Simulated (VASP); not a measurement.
# CdF2: what each functional gives, and what it costs, part 5 of 7

How does the gap of CdF2 depend on the functional? LASPH is on for some levels and off for others; the table marks which. The start is a cell from a database of measured crystal structures.

VASP 6.6.1, plane waves and PAW; the level of theory is named at each step.

Still holding for the runs below: Spin-orbit coupling is off here; it would split degenerate levels.

So far, least gap on mesh and path (eV): step 2 (bands, level LDA, k 5×5×5) 2.80; step 6 (bands, level SCAN, k 5×5×5) 3.64; step 7 (bands, level TPSS, k 5×5×5) 3.34; step 9 (bands, level HSE06, k 5×5×5) 5.19; step 11 (bands, level PBE-EpsX, k 5×5×5) 7.18.

## (12) Bands with PBE0, k 5×5×5

This step: PBE0; plane waves and PAW (Cd, F) (VASP 6.6.1).

PBE0 keeps a quarter of exact exchange at all ranges; it tends to overshoot small gaps. A prediction first. If the gap is linear in the share of exact exchange, PBE (3.07 eV at 0) and PBE-EpsX (7.18 eV at 0.357) give a slope of 11.53 eV per unit share, so a share of 0.250 should give 5.95 eV.

Input file INCAR:

```
SYSTEM = CdF2
PREC = Accurate
ENCUT = 520
EDIFF = 1E-06
NELM = 100
ISMEAR = 0
SIGMA = 0.02
LREAL = .FALSE.
ALGO = Normal
LHFCALC = .TRUE.
AEXX = 0.25
GGA = PE
LASPH = .TRUE.
NBANDS = 19
PRECFOCK = Fast
HFRCUT = -1
LORBIT = 11
LWAVE = .FALSE.
LCHARG = .FALSE.
KPAR = 4
```

Input file POSCAR:

```
CdF2
1.0
    0.0000000000      2.6940000000      2.6940000000
    2.6940000000      0.0000000000      2.6940000000
    2.6940000000      2.6940000000      0.0000000000
Cd F
1 2
Direct
    0.0000000000      0.0000000000      0.0000000000
    0.2500000000      0.2500000000      0.2500000000
    0.7500000000      0.7500000000      0.7500000000
```

Input file KPOINTS:

```
Automatic mesh
0
Gamma
5 5 5
0 0 0
```

Input file KPOINTS_OPT:

```
Line mode
6
Line-mode
Reciprocal
  0.00000000   0.00000000   0.00000000 GAMMA
  0.50000000   0.00000000   0.50000000 X

  0.50000000   0.00000000   0.50000000 X
  0.50000000   0.25000000   0.75000000 W

  0.50000000   0.25000000   0.75000000 W
  0.37500000   0.37500000   0.75000000 K

  0.37500000   0.37500000   0.75000000 K
  0.00000000   0.00000000   0.00000000 GAMMA

  0.00000000   0.00000000   0.00000000 GAMMA
  0.50000000   0.50000000   0.50000000 L

  0.50000000   0.50000000   0.50000000 L
  0.62500000   0.25000000   0.62500000 U

  0.62500000   0.25000000   0.62500000 U
  0.50000000   0.25000000   0.75000000 W

  0.50000000   0.25000000   0.75000000 W
  0.50000000   0.50000000   0.50000000 L

  0.50000000   0.50000000   0.50000000 L
  0.37500000   0.37500000   0.75000000 K

  0.62500000   0.25000000   0.62500000 U
  0.50000000   0.00000000   0.50000000 X
```

The projector-augmented-wave data sets are Cd and F (PBE family, release 64).

On the command line:

```console
$ mpirun -np 4 vasp_std
```

Numbers of over 12 decimals in the logs are rounded to 6 here.

The log of the run:

```text
[... set-up lines as in an earlier step ...]
 entering main loop
       N       E                     dE             d eps       ncg     rms          rms(c)
DAV:   1    -0.150843025117E+02   -0.15084E+02   -0.54769E-01   380   0.621E+00    0.936E-01
DAV:   2    -0.150882758082E+02   -0.39733E-02   -0.33610E-02   386   0.162E+00    0.769E-01
DAV:   3    -0.150853399584E+02    0.29358E-02   -0.10747E-02   401   0.954E-01    0.476E-01
DAV:   4    -0.150851340426E+02    0.20592E-03   -0.77658E-04   389   0.322E-01    0.291E-01
DAV:   5    -0.150849556738E+02    0.17837E-03   -0.15892E-04   380   0.170E-01    0.173E-01
DAV:   6    -0.150849110955E+02    0.44578E-04   -0.46375E-05   383   0.736E-02    0.102E-01
DAV:   7    -0.150848968610E+02    0.14235E-04   -0.62940E-06   380   0.371E-02    0.618E-02
DAV:   8    -0.150848931206E+02    0.37404E-05   -0.42304E-06   389   0.248E-02    0.375E-02
DAV:   9    -0.150848925447E+02    0.57584E-06   -0.12387E-06   303   0.130E-02
   1 F= -.15084893E+02 E0= -.15084893E+02  d E =-.358776E-12
 Start KPOINTS_OPT (optional k-point list driver)
k-point batch [1-10\60]
       N       E                     dE             ncg
DAV:   1     0.200120436716E+03   -0.65143E+04      380
DAV:   2    -0.227853184290E+04   -0.24787E+04      415
DAV:   3    -0.241447318434E+04   -0.13594E+03      410
DAV:   4    -0.241608588006E+04   -0.16127E+01      425
DAV:   5    -0.241609278028E+04   -0.69002E-02      422
DAV:   6    -0.241609280690E+04   -0.26621E-04      413
DAV:   7    -0.241609280701E+04   -0.11404E-06      269
[...]
k-point batch [51-60\60]
       N       E                     dE             ncg
DAV:   1     0.231113093179E+03   -0.94301E+04      380
DAV:   2    -0.229564491648E+04   -0.25268E+04      404
DAV:   3    -0.243076847481E+04   -0.13512E+03      413
DAV:   4    -0.243250229408E+04   -0.17338E+01      425
DAV:   5    -0.243250950617E+04   -0.72121E-02      413
DAV:   6    -0.243250953468E+04   -0.28513E-04      413
DAV:   7    -0.243250953479E+04   -0.10504E-06      277
```

The job ended after 14 min (4 MPI ranks of AMD EPYC 7R43, shared host; peak memory 0.62 GiB).

Parts of OUTCAR (step 12):

```text
 POSITION                                       TOTAL-FORCE (eV/Angst)
 -----------------------------------------------------------------------------------
      0.00000      0.00000      0.00000         0.000000     -0.000000     -0.000000
      1.34700      1.34700      1.34700        -0.000000     -0.000000     -0.000000
      4.04100      4.04100      4.04100         0.000000      0.000000      0.000000
 -----------------------------------------------------------------------------------
    total drift:                               -0.000000      0.000000      0.000000

  FREE ENERGIE OF THE ION-ELECTRON SYSTEM (eV)
  ---------------------------------------------------
  free  energy   TOTEN  =       -15.0848925447 eV

  energy  without entropy=      -15.0848925447  energy(sigma->0) =      -15.08489254

[... 2 parts as in an earlier step ...]

[... 1 further part left out ...]
[key lines of the parts left out:]
E-fermi :  -3.2678
```

Electronic bands along the path, in eV, zero at the valence-band top; v1 is the highest filled band, c1 the lowest empty one:

```
    point     v4     v3     v2     v1     c1     c2
        Γ  -1.01  -0.58  -0.58  -0.58   5.91  15.75
        X  -3.13  -0.53  -0.09  -0.09  11.22  12.64
        W  -1.61  -1.61  -0.63   0.00  11.31  14.33
        K  -2.47  -0.99  -0.36  -0.22  11.18  13.79
        Γ  -1.01  -0.58  -0.58  -0.58   5.91  15.75
        L  -1.94  -1.94  -0.45  -0.45  10.29  12.02
        U  -2.47  -0.99  -0.36  -0.22  11.18  13.79
        W  -1.61  -1.61  -0.63   0.00  11.31  14.33
        L  -1.94  -1.94  -0.45  -0.45  10.29  12.02
        K  -2.47  -0.99  -0.36  -0.22  11.18  13.79
jump to U  -2.47  -0.99  -0.36  -0.22  11.18  13.79
        X  -3.13  -0.53  -0.09  -0.09  11.22  12.64
```

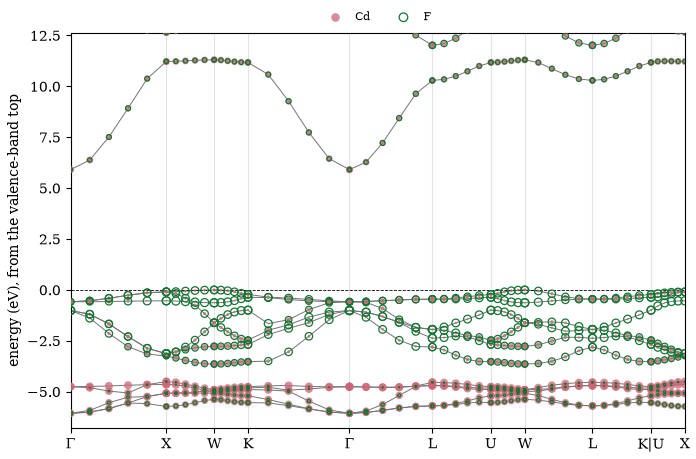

Electronic bands along the path; dots are coloured as in the legend, and their area grows with the weight.

The gap is 5.91 eV, indirect, from W to Γ. Against LDA that is +3.11 eV; this run took 29 times the core time, on fewer points of the path. The straight line predicted 5.95 eV, which is +0.04 eV off.

## (13) Bands with r2SCAN-EpsX, k 5×5×5

This step: r2SCAN-EpsX, exact-exchange share 1/2.799; plane waves and PAW (Cd, F) (VASP 6.6.1).

Here the share of exact exchange is set to the inverse of the computed dielectric constant, since screening weakens exchange.

INCAR: that of step 12 with these lines changed.

```diff
@@ -10,4 +10,4 @@
 LHFCALC = .TRUE.
-AEXX = 0.25
-GGA = PE
+AEXX = 0.357
+METAGGA = R2SCAN
 LASPH = .TRUE.
```

POSCAR is that of step 12.

KPOINTS is that of step 12.

KPOINTS_OPT is that of step 12.

On the command line:

```console
$ mpirun -np 4 vasp_std
```

The log of the run:

```text
[banner, memory and clock lines left out]
running    4 mpi-ranks, on    1 nodes
[...]
[... a notice as in an earlier step ...]

 LDA part: xc-table for (None), standard interpolation
 found WAVECAR, reading the header
 POSCAR, INCAR and KPOINTS ok, starting setup
[...]
HFRCUT set to (new)   10.528053
 reading WAVECAR
 the WAVECAR file was read successfully
 initial charge from wavefunction
 entering main loop
       N       E                     dE             d eps       ncg     rms          rms(c)
DAV:   1    -0.317870594103E+02   -0.31787E+02   -0.15236E+00   380   0.107E+01    0.144E+00
DAV:   2    -0.318152983494E+02   -0.28239E-01   -0.97395E-02   386   0.269E+00    0.126E+00
DAV:   3    -0.318027964668E+02    0.12502E-01   -0.34705E-02   404   0.177E+00    0.774E-01
DAV:   4    -0.318026884803E+02    0.10799E-03   -0.57422E-03   398   0.747E-01    0.498E-01
[...]
DAV:   9    -0.318019857491E+02    0.46405E-05   -0.58182E-06   383   0.275E-02    0.383E-02
DAV:  10    -0.318019844591E+02    0.12900E-05   -0.13586E-06   300   0.131E-02    0.239E-02
DAV:  11    -0.318019839184E+02    0.54071E-06   -0.41891E-07   265   0.795E-03
   1 F= -.31801984E+02 E0= -.31801984E+02  d E =-.727835E-56
 Start KPOINTS_OPT (optional k-point list driver)
k-point batch [1-10\60]
       N       E                     dE             ncg
DAV:   1     0.543836613360E+02   -0.66600E+04      380
DAV:   2    -0.263934906697E+04   -0.26937E+04      412
DAV:   3    -0.279249576963E+04   -0.15315E+03      404
DAV:   4    -0.279455770625E+04   -0.20619E+01      419
DAV:   5    -0.279456780139E+04   -0.10095E-01      416
DAV:   6    -0.279456784067E+04   -0.39282E-04      410
DAV:   7    -0.279456784084E+04   -0.16561E-06      301
[...]
k-point batch [51-60\60]
       N       E                     dE             ncg
DAV:   1     0.883833477639E+02   -0.95728E+04      380
DAV:   2    -0.265699179304E+04   -0.27454E+04      401
DAV:   3    -0.280844442956E+04   -0.15145E+03      416
DAV:   4    -0.281062186589E+04   -0.21774E+01      410
DAV:   5    -0.281063179715E+04   -0.99313E-02      410
DAV:   6    -0.281063183553E+04   -0.38376E-04      413
DAV:   7    -0.281063183568E+04   -0.14903E-06      282
```

Run time: 16 min. Hardware: 4 MPI ranks; peak memory 0.69 GiB; 63 min of CPU time.

Parts of OUTCAR (step 13):

```text
  FREE ENERGIE OF THE ION-ELECTRON SYSTEM (eV)
  ---------------------------------------------------
  free  energy   TOTEN  =       -31.8019839184 eV

  energy  without entropy=      -31.8019839184  energy(sigma->0) =      -31.80198392

[... 3 parts as in an earlier step ...]

[... 1 further part left out ...]
[key lines of the parts left out:]
E-fermi :  -4.3426
```

The electronic bands at the labelled points (eV, zero at the valence-band top; v1 is the highest filled band, c1 the lowest empty one):

```
    point     v4     v3     v2     v1     c1     c2
        Γ  -1.04  -0.61  -0.61  -0.61   7.52  17.54
        X  -3.20  -0.56  -0.10  -0.10  13.11  14.42
        W  -1.64  -1.64  -0.66   0.00  13.20  15.63
        K  -2.52  -1.02  -0.37  -0.23  13.05  15.38
        Γ  -1.04  -0.61  -0.61  -0.61   7.52  17.54
        L  -1.99  -1.99  -0.47  -0.47  12.10  13.47
        U  -2.52  -1.02  -0.37  -0.23  13.05  15.38
        W  -1.64  -1.64  -0.66   0.00  13.20  15.63
        L  -1.99  -1.99  -0.47  -0.47  12.10  13.47
        K  -2.52  -1.02  -0.37  -0.23  13.05  15.38
jump to U  -2.52  -1.02  -0.37  -0.23  13.05  15.38
        X  -3.20  -0.56  -0.10  -0.10  13.11  14.42
```

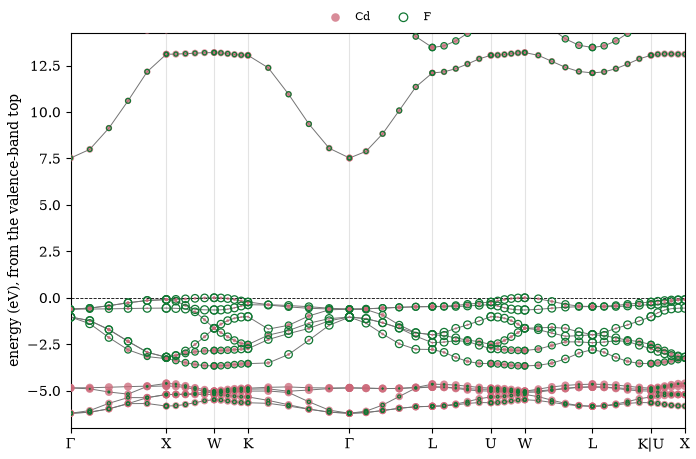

Electronic bands along the path; dots are coloured as in the legend, and their area grows with the weight.

The gap is 7.52 eV, indirect, from W to Γ. Against LDA that is +4.73 eV; this run took 32 times the core time, on fewer points of the path.

## (14) Bands with r2SCAN0, k 5×5×5

This step: r2SCAN0; plane waves and PAW (Cd, F) (VASP 6.6.1).

r2SCAN0 replaces a quarter of the r2SCAN exchange by unscreened exact exchange. A prediction first. If the gap is linear in the share of exact exchange, r2SCAN (3.75 eV at 0) and r2SCAN-EpsX (7.52 eV at 0.357) give a slope of 10.57 eV per unit share, so a share of 0.250 should give 6.39 eV.

INCAR: that of step 13 with these lines changed.

```diff
@@ -10,3 +10,3 @@
 LHFCALC = .TRUE.
-AEXX = 0.357
+AEXX = 0.25
 METAGGA = R2SCAN
```

POSCAR is that of step 13.

KPOINTS is that of step 13.

KPOINTS_OPT is that of step 13.

On the command line:

```console
$ mpirun -np 4 vasp_std
```

The log of the run:

```text
[... set-up lines as in an earlier step ...]
 entering main loop
       N       E                     dE             d eps       ncg     rms          rms(c)
DAV:   1    -0.323546524420E+02   -0.32355E+02   -0.11186E+00   380   0.918E+00    0.133E+00
DAV:   2    -0.323581679227E+02   -0.35155E-02   -0.68240E-02   392   0.241E+00    0.105E+00
DAV:   3    -0.323521989634E+02    0.59690E-02   -0.25129E-02   404   0.149E+00    0.623E-01
DAV:   4    -0.323522630409E+02   -0.64078E-04   -0.20259E-03   389   0.509E-01    0.379E-01
[...]
DAV:   8    -0.323519485173E+02    0.58374E-05   -0.73996E-06   380   0.334E-02    0.491E-02
DAV:   9    -0.323519471116E+02    0.14057E-05   -0.25599E-06   300   0.187E-02    0.308E-02
DAV:  10    -0.323519465673E+02    0.54430E-06   -0.70464E-07   289   0.107E-02
   1 F= -.32351947E+02 E0= -.32351947E+02  d E =-.365229E-60
 Start KPOINTS_OPT (optional k-point list driver)
k-point batch [1-10\60]
       N       E                     dE             ncg
DAV:   1     0.108127548442E+03   -0.66063E+04      380
DAV:   2    -0.241277377719E+04   -0.25209E+04      415
DAV:   3    -0.254799540709E+04   -0.13522E+03      413
DAV:   4    -0.254953490742E+04   -0.15395E+01      425
DAV:   5    -0.254954116737E+04   -0.62600E-02      422
DAV:   6    -0.254954119070E+04   -0.23330E-04      416
DAV:   7    -0.254954119080E+04   -0.99849E-07      269
[...]
k-point batch [51-60\60]
       N       E                     dE             ncg
DAV:   1     0.138502284228E+03   -0.95227E+04      380
DAV:   2    -0.242930083206E+04   -0.25678E+04      404
DAV:   3    -0.256386140045E+04   -0.13456E+03      413
DAV:   4    -0.256551146266E+04   -0.16501E+01      425
DAV:   5    -0.256551802565E+04   -0.65630E-02      413
DAV:   6    -0.256551805060E+04   -0.24947E-04      413
DAV:   7    -0.256551805069E+04   -0.92280E-07      269
```

Wall time 15 min (4 MPI ranks); peak memory 0.65 GiB; 61 min of CPU time.

OUTCAR, selected parts (step 14):

```text
 POSITION                                       TOTAL-FORCE (eV/Angst)
 -----------------------------------------------------------------------------------
      0.00000      0.00000      0.00000         0.000000     -0.000000      0.000000
      1.34700      1.34700      1.34700         0.000000      0.000000     -0.000000
      4.04100      4.04100      4.04100        -0.000000     -0.000000      0.000000
 -----------------------------------------------------------------------------------
    total drift:                                0.000000      0.000000      0.000000

  FREE ENERGIE OF THE ION-ELECTRON SYSTEM (eV)
  ---------------------------------------------------
  free  energy   TOTEN  =       -32.3519465673 eV

  energy  without entropy=      -32.3519465673  energy(sigma->0) =      -32.35194657

[... 2 parts as in an earlier step ...]

[... 1 further part left out ...]
[key lines of the parts left out:]
E-fermi :  -3.5391
```

The electronic bands at the labelled points (eV, zero at the valence-band top; v1 is the highest filled band, c1 the lowest empty one):

```
    point     v4     v3     v2     v1     c1     c2
        Γ  -1.02  -0.58  -0.58  -0.58   6.37  16.35
        X  -3.13  -0.54  -0.10  -0.10  11.83  13.24
        W  -1.61  -1.61  -0.64   0.00  11.91  14.50
        K  -2.46  -1.00  -0.37  -0.22  11.77  14.23
        Γ  -1.02  -0.58  -0.58  -0.58   6.37  16.35
        L  -1.95  -1.95  -0.45  -0.45  10.85  12.33
        U  -2.46  -1.00  -0.37  -0.22  11.77  14.23
        W  -1.61  -1.61  -0.64   0.00  11.91  14.50
        L  -1.95  -1.95  -0.45  -0.45  10.85  12.33
        K  -2.46  -1.00  -0.37  -0.22  11.77  14.23
jump to U  -2.46  -1.00  -0.37  -0.22  11.77  14.23
        X  -3.13  -0.54  -0.10  -0.10  11.83  13.24
```

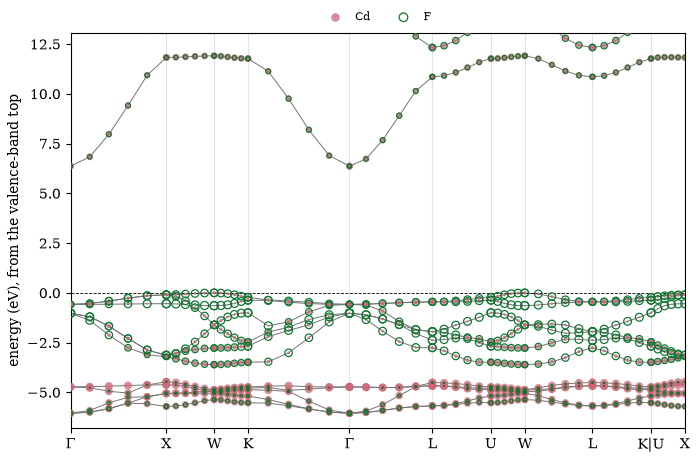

Electronic bands along the path; dots are coloured as in the legend, and their area grows with the weight.

The gap is 6.37 eV, indirect, from W to Γ. Against LDA that is +3.57 eV; this run took 31 times the core time, on fewer points of the path. The straight line predicted 6.39 eV, which is +0.02 eV off.

(Part 5 of 7 ends here.)

[Lines on the potential files, build, host, timing and source positions are cut from VASP's logs without a mark.]

[Logs are printed without paths, hosts, clocks, repeated set-up lines and the standing remarks that a program may print on its own settings, such as how far it seeks lower states.]

[Hosts, paths, dates, database ids (printed as entryN), source tags and the programs' standing remarks are cut or masked in the printed files.]

[A measured line is paired with the nearest computed mode of its activity, which favours agreement.]

[In band tables of VASP the shares of atoms and orbitals are scaled to a sum of 1 inside the atoms' spheres.]
